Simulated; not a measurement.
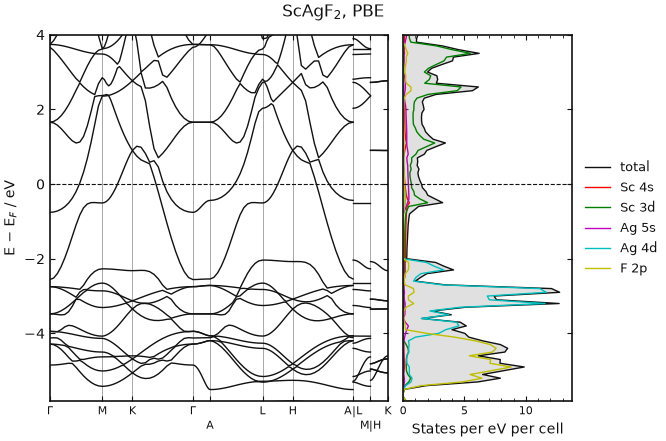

Band structure and density of states. Energies are counted from the Fermi level. The partial curves are projected on Löwdin-orthogonalised atomic shells.

System: ScAgF2, space group P6/mmm, 4 atoms in the cell.

```cif
data_structure
_symmetry_space_group_name_H-M 'P6/mmm'
_symmetry_Int_Tables_number 191
_cell_length_a 3.2948
_cell_length_b 3.2948
_cell_length_c 8.5906
_cell_angle_alpha 90.000
_cell_angle_beta 90.000
_cell_angle_gamma 120.000
_cell_volume 80.76
loop_
_atom_site_label
_atom_site_type_symbol
_atom_site_symmetry_multiplicity
_atom_site_Wyckoff_symbol
_atom_site_fract_x
_atom_site_fract_y
_atom_site_fract_z
_atom_site_occupancy
Sc1 Sc 1 b 0.00000 0.00000 0.50000 1
Ag1 Ag 1 a 0.00000 0.00000 0.00000 1
F1 F 2 e 0.00000 0.00000 0.72301 1
```

Method: DFT PBE, scalar-relativistic, plane waves, PAW, no spin polarisation, 18×18×6 k mesh, Gaussian smearing of 0.1 eV.

Is there a gap at the Fermi level?

A metal: 2 bands cross the Fermi level along this path.

Where is the tallest peak in the window, and which states make it?

The tallest peak in the window is at −2.9 eV; by projected weight it is Ag 4d almost alone.

What is the density of states at the Fermi level?

The density of states at the Fermi level is about 1.5 per eV and cell (mean within 0.25 eV), or 0.38 per atom.

The structure is an invented one, so it need not be a known or stable phase.

The PBE single point behind this (4 atoms in its input) took 51 s of wall time on one thread of Intel Xeon Platinum 8488C (Sapphire Rapids), with a peak memory of 0.74 GiB. The command was `dft run input.yaml --threads 1 --pin off --max-ram 2560MiB --backend cpu --events-out ev --progress --plain --runs-dir out`. The host was shared, so the time is rough. The program was a development build.
